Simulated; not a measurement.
# Al₃GaAs₄ seen along its three axes

Al₃GaAs₄ (space group Amm2, No. 38), a = 4.015 Å, b = 8.026 Å and c = 11.339 Å. This is the relaxed structure, by r²SCAN.

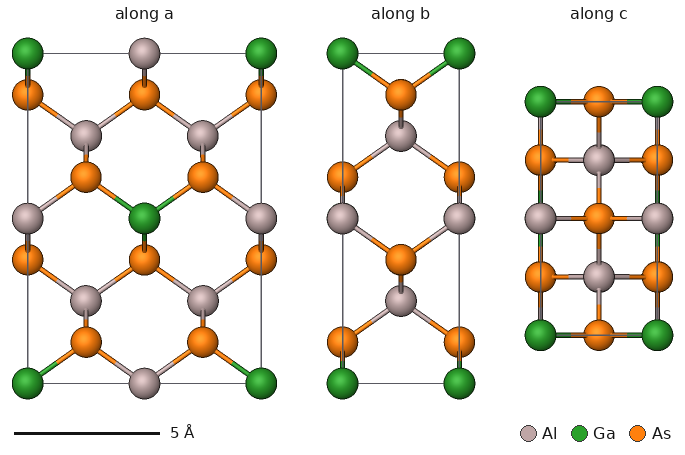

All three outlines are rectangles: b and c (8.03 by 11.34 Å) down a, a and c (4.02 by 11.34 Å) down b and a and b (4.02 by 8.03 Å) down c.

Atoms that lie behind one another merge in such a view: the 36 balls drawn show at 23 places down a, 14 places down b and 15 places down c.

This arrangement was built for the calculation; it isn't taken from a measured crystal.

Cost of the run (cell relaxation, r2SCAN, Al3GaAs4, 8 atoms, k-mesh 6×4×4, cutoff 500 eV): 2.8 min of wall time on 4 threads of Intel Xeon at 2.50GHz (Skylake/Cascade Lake), shared host.
